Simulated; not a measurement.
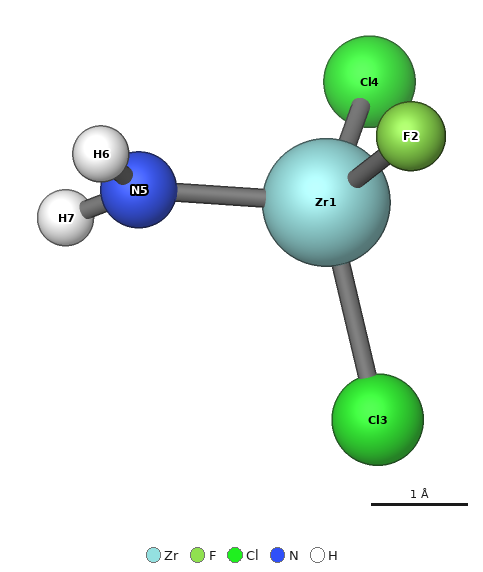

**Figure 1.** The starting structure (ball-and-stick view, seen at a tilt; atoms are numbered from 1 in the order of the input). Sticks mark near contacts.

# ZrNH2Cl2F: molecular dynamics (part 1 of 2)

The run: molecular dynamics of ZrNH2Cl2F. Method and program: RKS B3LYP/def2-SVP.

It belongs to a series of runs on one base structure; here: dynamics from the start. Figures and captions count atoms from 1; the log counts them from 0 in places.

## Input
```yaml
crystal:
  periodic: [false, false, false]
  atoms:
    - { symbol: Zr, position_ang: [-0.00874, -0.013639, -0.016813] }
    - { symbol: F, position_ang: [-0.097335, -0.107253, 1.879997] }
    - { symbol: Cl, position_ang: [2.219789, -0.044905, -0.827226] }
    - { symbol: Cl, position_ang: [-1.112037, 1.899008, -0.882469] }
    - { symbol: "N", position_ang: [-0.956377, -1.65832, -0.676834] }
    - { symbol: H, position_ang: [-1.389138, -2.36778, -0.082441] }
    - { symbol: H, position_ang: [-1.088962, -1.926511, -1.653613] }
basis:
  gaussian: { orbitals: def2-SVP }
hamiltonian:
  xc: b3lyp
md:
  timestep: 0.5
  n_steps: 100
  ensemble: nve
  temperature: 300.0
  initial_velocities: maxwell_boltzmann
  seed: 183850
  masses: [{ species: H, mass: 2.014 }]
```

Launch command:
```bash
dft run input.yaml --threads 2 --pin off --max-ram 3072MiB --backend cpu --events-out ev --progress --plain --runs-dir out
```

## Output
```
Engine: dft, x86_64-unknown-linux-gnu
Functional definition: B3LYP
  parameter a0 = 0.2
  parameter ax = 0.72
  parameter ac = 0.81
  exchange = (1 - a0 - ax)*slater_x + ax*b88_x + a0*exact_x
  correlation = (1 - ac)*vwn_rpa_c + ac*lyp_c
1100 factors; integrals over basis functions are off by at most 3.6e-4 eV
mean field evaluation 1: about -30553.5341 eV, gradient 7.0e1 eV
mean field evaluation 2: about -30490.2864 eV, gradient 1.8e2 eV
mean field evaluation 4: about -30562.9871 eV, gradient 1.1e1 eV
mean field evaluation 8: about -30563.2878 eV, gradient 4.2e-1 eV
mean field evaluation 16: about -30563.2882 eV, gradient 8.1e-5 eV
mean field -30563.28823999 eV, -1123.1801262788 hartree, gradient 8.1e-5 eV, S^2 0.000000; 0 other end points of the search recorded, 0 dependent functions left out
the calculation of the forces begins
reference -30563.28857393 eV, -1123.1801385509 hartree; 32, 32 occupied and 73, 73 virtual orbitals, 1100 factors
md step     0: t =     0.00 fs  T =   300.0 K  F+E_penalty+E_count = -30563.28823999 eV  E_kin = 0.193890 eV  conserved = -30563.09434999 eV  (27 SCF iters)
these checks for a lower state are left out or cut short: starts, cluster_reference, orbital_swaps, neighbouring_geometries, increment
1100 factors; integrals over basis functions are off by at most 3.6e-4 eV
mean field -30563.28723057 eV, -1123.1800891834 hartree, gradient 2.0e-5 eV, S^2 0.000000; 0 other end points of the search recorded, 0 dependent functions left out
the calculation of the forces begins
reference -30563.28756448 eV, -1123.1801014543 hartree; 32, 32 occupied and 73, 73 virtual orbitals, 1100 factors
md step     1: t =     0.50 fs  T =   298.5 K  F+E_penalty+E_count = -30563.28723057 eV  E_kin = 0.192890 eV  conserved = -30563.09434029 eV  (26 SCF iters)
[... from here on the SCF iterations and repeated set-up lines of each step are left out, up to the last step ...]
md step     2: t =     1.00 fs  T =   293.9 K  F+E_penalty+E_count = -30563.28428963 eV  E_kin = 0.189971 eV  conserved = -30563.09431823 eV  (26 SCF iters)
md step     3: t =     1.50 fs  T =   287.0 K  F+E_penalty+E_count = -30563.27975087 eV  E_kin = 0.185463 eV  conserved = -30563.09428826 eV  (26 SCF iters)
md step     4: t =     2.00 fs  T =   278.2 K  F+E_penalty+E_count = -30563.27407339 eV  E_kin = 0.179817 eV  conserved = -30563.09425665 eV  (26 SCF iters)
md step     5: t =     2.50 fs  T =   268.5 K  F+E_penalty+E_count = -30563.26774504 eV  E_kin = 0.173515 eV  conserved = -30563.09422972 eV  (26 SCF iters)
md step     6: t =     3.00 fs  T =   258.4 K  F+E_penalty+E_count = -30563.26118425 eV  E_kin = 0.166972 eV  conserved = -30563.09421209 eV  (25 SCF iters)
md step     7: t =     3.50 fs  T =   248.3 K  F+E_penalty+E_count = -30563.25466860 eV  E_kin = 0.160463 eV  conserved = -30563.09420524 eV  (26 SCF iters)
md step     8: t =     4.00 fs  T =   238.4 K  F+E_penalty+E_count = -30563.24831104 eV  E_kin = 0.154104 eV  conserved = -30563.09420726 eV  (27 SCF iters)
md step     9: t =     4.50 fs  T =   228.8 K  F+E_penalty+E_count = -30563.24208853 eV  E_kin = 0.147875 eV  conserved = -30563.09421393 eV  (27 SCF iters)
md step    10: t =     5.00 fs  T =   219.2 K  F+E_penalty+E_count = -30563.23590864 eV  E_kin = 0.141689 eV  conserved = -30563.09421942 eV  (26 SCF iters)
md step    11: t =     5.50 fs  T =   209.6 K  F+E_penalty+E_count = -30563.22969304 eV  E_kin = 0.135473 eV  conserved = -30563.09421959 eV  (26 SCF iters)
md step    12: t =     6.00 fs  T =   200.0 K  F+E_penalty+E_count = -30563.22344543 eV  E_kin = 0.129234 eV  conserved = -30563.09421188 eV  (26 SCF iters)
md step    13: t =     6.50 fs  T =   190.5 K  F+E_penalty+E_count = -30563.21728932 eV  E_kin = 0.123093 eV  conserved = -30563.09419651 eV  (26 SCF iters)
md step    14: t =     7.00 fs  T =   181.5 K  F+E_penalty+E_count = -30563.21146510 eV  E_kin = 0.117289 eV  conserved = -30563.09417630 eV  (26 SCF iters)
md step    15: t =     7.50 fs  T =   173.5 K  F+E_penalty+E_count = -30563.20629020 eV  E_kin = 0.112135 eV  conserved = -30563.09415514 eV  (26 SCF iters)
md step    16: t =     8.00 fs  T =   167.0 K  F+E_penalty+E_count = -30563.20209683 eV  E_kin = 0.107959 eV  conserved = -30563.09413760 eV  (26 SCF iters)
md step    17: t =     8.50 fs  T =   162.5 K  F+E_penalty+E_count = -30563.19916102 eV  E_kin = 0.105033 eV  conserved = -30563.09412756 eV  (26 SCF iters)
md step    18: t =     9.00 fs  T =   160.2 K  F+E_penalty+E_count = -30563.19764038 eV  E_kin = 0.103513 eV  conserved = -30563.09412785 eV  (26 SCF iters)
md step    19: t =     9.50 fs  T =   160.0 K  F+E_penalty+E_count = -30563.19753140 eV  E_kin = 0.103392 eV  conserved = -30563.09413910 eV  (26 SCF iters)
md step    20: t =    10.00 fs  T =   161.7 K  F+E_penalty+E_count = -30563.19865679 eV  E_kin = 0.104497 eV  conserved = -30563.09416029 eV  (29 SCF iters)
md step    21: t =    10.50 fs  T =   164.8 K  F+E_penalty+E_count = -30563.20068359 eV  E_kin = 0.106495 eV  conserved = -30563.09418873 eV  (26 SCF iters)
md step    22: t =    11.00 fs  T =   168.6 K  F+E_penalty+E_count = -30563.20316931 eV  E_kin = 0.108950 eV  conserved = -30563.09421962 eV  (26 SCF iters)
md step    23: t =    11.50 fs  T =   172.3 K  F+E_penalty+E_count = -30563.20563212 eV  E_kin = 0.111384 eV  conserved = -30563.09424834 eV  (26 SCF iters)
md step    24: t =    12.00 fs  T =   175.4 K  F+E_penalty+E_count = -30563.20762725 eV  E_kin = 0.113357 eV  conserved = -30563.09427015 eV  (26 SCF iters)
md step    25: t =    12.50 fs  T =   177.2 K  F+E_penalty+E_count = -30563.20881944 eV  E_kin = 0.114538 eV  conserved = -30563.09428189 eV  (26 SCF iters)
md step    26: t =    13.00 fs  T =   177.5 K  F+E_penalty+E_count = -30563.20903289 eV  E_kin = 0.114750 eV  conserved = -30563.09428248 eV  (26 SCF iters)
md step    27: t =    13.50 fs  T =   176.4 K  F+E_penalty+E_count = -30563.20826689 eV  E_kin = 0.113993 eV  conserved = -30563.09427342 eV  (26 SCF iters)
md step    28: t =    14.00 fs  T =   173.9 K  F+E_penalty+E_count = -30563.20667080 eV  E_kin = 0.112412 eV  conserved = -30563.09425860 eV  (26 SCF iters)
md step    29: t =    14.50 fs  T =   170.6 K  F+E_penalty+E_count = -30563.20448271 eV  E_kin = 0.110239 eV  conserved = -30563.09424323 eV  (26 SCF iters)
md step    30: t =    15.00 fs  T =   166.7 K  F+E_penalty+E_count = -30563.20194751 eV  E_kin = 0.107715 eV  conserved = -30563.09423237 eV  (26 SCF iters)
md step    31: t =    15.50 fs  T =   162.5 K  F+E_penalty+E_count = -30563.19923811 eV  E_kin = 0.105009 eV  conserved = -30563.09422931 eV  (25 SCF iters)
md step    32: t =    16.00 fs  T =   158.1 K  F+E_penalty+E_count = -30563.19640430 eV  E_kin = 0.102170 eV  conserved = -30563.09423449 eV  (26 SCF iters)
md step    33: t =    16.50 fs  T =   153.4 K  F+E_penalty+E_count = -30563.19336567 eV  E_kin = 0.099120 eV  conserved = -30563.09424532 eV  (25 SCF iters)
md step    34: t =    17.00 fs  T =   148.1 K  F+E_penalty+E_count = -30563.18995091 eV  E_kin = 0.095693 eV  conserved = -30563.09425753 eV  (25 SCF iters)
md step    35: t =    17.50 fs  T =   141.9 K  F+E_penalty+E_count = -30563.18596801 eV  E_kin = 0.091702 eV  conserved = -30563.09426560 eV  (25 SCF iters)
md step    36: t =    18.00 fs  T =   134.6 K  F+E_penalty+E_count = -30563.18128601 eV  E_kin = 0.087020 eV  conserved = -30563.09426554 eV  (26 SCF iters)
md step    37: t =    18.50 fs  T =   126.3 K  F+E_penalty+E_count = -30563.17589992 eV  E_kin = 0.081645 eV  conserved = -30563.09425530 eV  (26 SCF iters)
md step    38: t =    19.00 fs  T =   117.2 K  F+E_penalty+E_count = -30563.16996425 eV  E_kin = 0.075729 eV  conserved = -30563.09423530 eV  (26 SCF iters)
md step    39: t =    19.50 fs  T =   107.7 K  F+E_penalty+E_count = -30563.16378793 eV  E_kin = 0.069580 eV  conserved = -30563.09420812 eV  (26 SCF iters)
md step    40: t =    20.00 fs  T =    98.4 K  F+E_penalty+E_count = -30563.15779478 eV  E_kin = 0.063617 eV  conserved = -30563.09417778 eV  (26 SCF iters)
md step    41: t =    20.50 fs  T =    90.2 K  F+E_penalty+E_count = -30563.15246099 eV  E_kin = 0.058312 eV  conserved = -30563.09414878 eV  (26 SCF iters)
md step    42: t =    21.00 fs  T =    83.7 K  F+E_penalty+E_count = -30563.14824355 eV  E_kin = 0.054118 eV  conserved = -30563.09412533 eV  (26 SCF iters)
md step    43: t =    21.50 fs  T =    79.5 K  F+E_penalty+E_count = -30563.14551327 eV  E_kin = 0.051403 eV  conserved = -30563.09411068 eV  (29 SCF iters)
md step    44: t =    22.00 fs  T =    78.0 K  F+E_penalty+E_count = -30563.14450282 eV  E_kin = 0.050396 eV  conserved = -30563.09410658 eV  (26 SCF iters)
md step    45: t =    22.50 fs  T =    79.2 K  F+E_penalty+E_count = -30563.14527751 eV  E_kin = 0.051164 eV  conserved = -30563.09411325 eV  (26 SCF iters)
md step    46: t =    23.00 fs  T =    82.9 K  F+E_penalty+E_count = -30563.14773152 eV  E_kin = 0.053602 eV  conserved = -30563.09412935 eV  (26 SCF iters)
md step    47: t =    23.50 fs  T =    88.9 K  F+E_penalty+E_count = -30563.15160976 eV  E_kin = 0.057458 eV  conserved = -30563.09415206 eV  (26 SCF iters)
md step    48: t =    24.00 fs  T =    96.5 K  F+E_penalty+E_count = -30563.15655207 eV  E_kin = 0.062374 eV  conserved = -30563.09417762 eV  (26 SCF iters)
md step    49: t =    24.50 fs  T =   105.1 K  F+E_penalty+E_count = -30563.16215269 eV  E_kin = 0.067951 eV  conserved = -30563.09420200 eV  (26 SCF iters)
md step    50: t =    25.00 fs  T =   114.2 K  F+E_penalty+E_count = -30563.16802506 eV  E_kin = 0.073804 eV  conserved = -30563.09422147 eV  (26 SCF iters)
md step    51: t =    25.50 fs  T =   123.2 K  F+E_penalty+E_count = -30563.17386006 eV  E_kin = 0.079627 eV  conserved = -30563.09423343 eV  (26 SCF iters)
md step    52: t =    26.00 fs  T =   131.9 K  F+E_penalty+E_count = -30563.17946522 eV  E_kin = 0.085228 eV  conserved = -30563.09423735 eV  (26 SCF iters)
md step    53: t =    26.50 fs  T =   140.1 K  F+E_penalty+E_count = -30563.18477338 eV  E_kin = 0.090539 eV  conserved = -30563.09423486 eV  (26 SCF iters)
md step    54: t =    27.00 fs  T =   147.9 K  F+E_penalty+E_count = -30563.18981718 eV  E_kin = 0.095588 eV  conserved = -30563.09422932 eV  (26 SCF iters)
md step    55: t =    27.50 fs  T =   155.4 K  F+E_penalty+E_count = -30563.19467476 eV  E_kin = 0.100449 eV  conserved = -30563.09422531 eV  (25 SCF iters)
md step    56: t =    28.00 fs  T =   162.7 K  F+E_penalty+E_count = -30563.19940007 eV  E_kin = 0.105173 eV  conserved = -30563.09422686 eV  (26 SCF iters)
md step    57: t =    28.50 fs  T =   169.8 K  F+E_penalty+E_count = -30563.20396114 eV  E_kin = 0.109725 eV  conserved = -30563.09423617 eV  (25 SCF iters)
md step    58: t =    29.00 fs  T =   176.3 K  F+E_penalty+E_count = -30563.20820710 eV  E_kin = 0.113954 eV  conserved = -30563.09425264 eV  (26 SCF iters)
md step    59: t =    29.50 fs  T =   182.0 K  F+E_penalty+E_count = -30563.21187745 eV  E_kin = 0.117605 eV  conserved = -30563.09427288 eV  (26 SCF iters)
md step    60: t =    30.00 fs  T =   186.2 K  F+E_penalty+E_count = -30563.21465354 eV  E_kin = 0.120361 eV  conserved = -30563.09429215 eV  (26 SCF iters)
md step    61: t =    30.50 fs  T =   188.7 K  F+E_penalty+E_count = -30563.21623541 eV  E_kin = 0.121930 eV  conserved = -30563.09430508 eV  (26 SCF iters)
md step    62: t =    31.00 fs  T =   188.9 K  F+E_penalty+E_count = -30563.21642362 eV  E_kin = 0.122116 eV  conserved = -30563.09430770 eV  (26 SCF iters)
md step    63: t =    31.50 fs  T =   187.0 K  F+E_penalty+E_count = -30563.21518028 eV  E_kin = 0.120882 eV  conserved = -30563.09429813 eV  (26 SCF iters)
md step    64: t =    32.00 fs  T =   183.2 K  F+E_penalty+E_count = -30563.21265595 eV  E_kin = 0.118378 eV  conserved = -30563.09427781 eV  (26 SCF iters)
md step    65: t =    32.50 fs  T =   177.8 K  F+E_penalty+E_count = -30563.20917354 eV  E_kin = 0.114924 eV  conserved = -30563.09424965 eV  (26 SCF iters)
md step    66: t =    33.00 fs  T =   171.7 K  F+E_penalty+E_count = -30563.20517988 eV  E_kin = 0.110962 eV  conserved = -30563.09421805 eV  (29 SCF iters)
md step    67: t =    33.50 fs  T =   165.5 K  F+E_penalty+E_count = -30563.20117456 eV  E_kin = 0.106986 eV  conserved = -30563.09418814 eV  (26 SCF iters)
md step    68: t =    34.00 fs  T =   160.1 K  F+E_penalty+E_count = -30563.19763173 eV  E_kin = 0.103468 eV  conserved = -30563.09416408 eV  (26 SCF iters)
md step    69: t =    34.50 fs  T =   155.9 K  F+E_penalty+E_count = -30563.19493190 eV  E_kin = 0.100783 eV  conserved = -30563.09414900 eV  (26 SCF iters)
md step    70: t =    35.00 fs  T =   153.4 K  F+E_penalty+E_count = -30563.19331336 eV  E_kin = 0.099169 eV  conserved = -30563.09414428 eV  (26 SCF iters)
md step    71: t =    35.50 fs  T =   152.7 K  F+E_penalty+E_count = -30563.19285126 eV  E_kin = 0.098702 eV  conserved = -30563.09414908 eV  (26 SCF iters)
md step    72: t =    36.00 fs  T =   153.7 K  F+E_penalty+E_count = -30563.19346770 eV  E_kin = 0.099306 eV  conserved = -30563.09416122 eV  (26 SCF iters)
md step    73: t =    36.50 fs  T =   156.0 K  F+E_penalty+E_count = -30563.19496789 eV  E_kin = 0.100791 eV  conserved = -30563.09417702 eV  (26 SCF iters)
md step    74: t =    37.00 fs  T =   159.2 K  F+E_penalty+E_count = -30563.19709755 eV  E_kin = 0.102905 eV  conserved = -30563.09419227 eV  (27 SCF iters)
md step    75: t =    37.50 fs  T =   163.1 K  F+E_penalty+E_count = -30563.19960972 eV  E_kin = 0.105406 eV  conserved = -30563.09420340 eV  (27 SCF iters)
md step    76: t =    38.00 fs  T =   167.3 K  F+E_penalty+E_count = -30563.20232554 eV  E_kin = 0.108118 eV  conserved = -30563.09420747 eV  (27 SCF iters)
md step    77: t =    38.50 fs  T =   171.7 K  F+E_penalty+E_count = -30563.20517733 eV  E_kin = 0.110974 eV  conserved = -30563.09420380 eV  (27 SCF iters)
md step    78: t =    39.00 fs  T =   176.4 K  F+E_penalty+E_count = -30563.20821781 eV  E_kin = 0.114024 eV  conserved = -30563.09419427 eV  (27 SCF iters)
md step    79: t =    39.50 fs  T =   181.7 K  F+E_penalty+E_count = -30563.21159032 eV  E_kin = 0.117407 eV  conserved = -30563.09418305 eV  (27 SCF iters)
md step    80: t =    40.00 fs  T =   187.7 K  F+E_penalty+E_count = -30563.21546337 eV  E_kin = 0.121288 eV  conserved = -30563.09417564 eV  (27 SCF iters)
md step    81: t =    40.50 fs  T =   194.6 K  F+E_penalty+E_count = -30563.21994577 eV  E_kin = 0.125769 eV  conserved = -30563.09417721 eV  (27 SCF iters)
md step    82: t =    41.00 fs  T =   202.4 K  F+E_penalty+E_count = -30563.22500772 eV  E_kin = 0.130817 eV  conserved = -30563.09419078 eV  (27 SCF iters)
md step    83: t =    41.50 fs  T =   210.8 K  F+E_penalty+E_count = -30563.23043471 eV  E_kin = 0.136219 eV  conserved = -30563.09421608 eV  (27 SCF iters)
md step    84: t =    42.00 fs  T =   219.1 K  F+E_penalty+E_count = -30563.23583300 eV  E_kin = 0.141584 eV  conserved = -30563.09424935 eV  (26 SCF iters)
md step    85: t =    42.50 fs  T =   226.5 K  F+E_penalty+E_count = -30563.24068816 eV  E_kin = 0.146404 eV  conserved = -30563.09428442 eV  (25 SCF iters)
md step    86: t =    43.00 fs  T =   232.3 K  F+E_penalty+E_count = -30563.24446060 eV  E_kin = 0.150146 eV  conserved = -30563.09431451 eV  (26 SCF iters)
md step    87: t =    43.50 fs  T =   235.7 K  F+E_penalty+E_count = -30563.24669040 eV  E_kin = 0.152356 eV  conserved = -30563.09433420 eV  (26 SCF iters)
md step    88: t =    44.00 fs  T =   236.3 K  F+E_penalty+E_count = -30563.24708215 eV  E_kin = 0.152742 eV  conserved = -30563.09434044 eV  (29 SCF iters)
md step    89: t =    44.50 fs  T =   234.0 K  F+E_penalty+E_count = -30563.24555078 eV  E_kin = 0.151217 eV  conserved = -30563.09433364 eV  (26 SCF iters)
```

The B3LYP/def2-SVP dynamics run behind this (7 atoms in its input) took 6.1 min (wall time) on 2 threads of Intel Xeon Platinum 8259CL (Skylake/Cascade Lake), with a peak memory of 0.27 GiB. The host was shared with other jobs. The program was a development build.
